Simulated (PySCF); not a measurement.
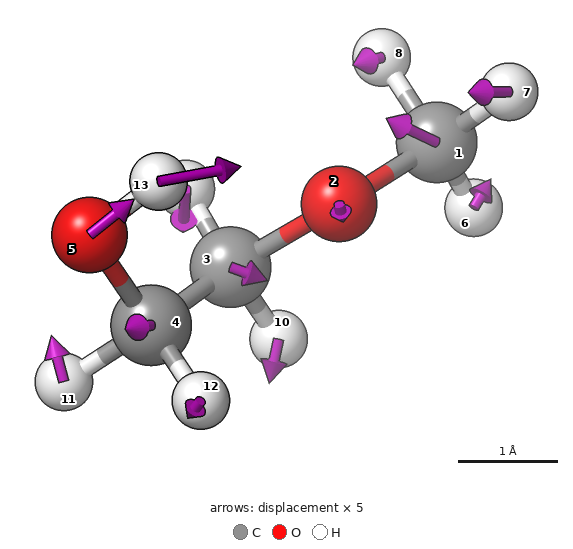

This is a relaxation of C$_{3}$H$_{8}$O$_{2}$. The starting structure is drawn; purple arrows show the displacements, magnified 5 times. The two geometries are superimposed by the best rigid fit.

The picture is a ball-and-stick view, seen from a free direction.

The start comes from MMFF94s. Its atoms were then displaced at random by about 0.03 Å.

All numbers below come from PBE0-D3(BJ)/def2-SVP geometry optimisation, gas phase (PySCF 2.14.0, density-fitted response routines). 

Describe the change and its energy.

Answer. Over 8 geometry steps the energy falls by 1.208 eV. The largest move after the best rigid fit is that of an H atom, 0.19 Å. By element the largest moves are H 0.19 Å, C 0.14 Å, O 0.12 Å. Among the contacts that change: C–C 1.369 → 1.511 Å, C–H 0.985 → 1.108 Å, C–O 1.497 → 1.393 Å, C–O 1.465 → 1.402 Å. Bond angles that change, for instance: O–C–H 104.0° → 112.0°, C–C–H 115.7° → 108.6°, H–C–H 115.2° → 108.4°. The run took 22 s on 1 thread of Intel(R) Xeon(R) 6975P-C, on a shared host.
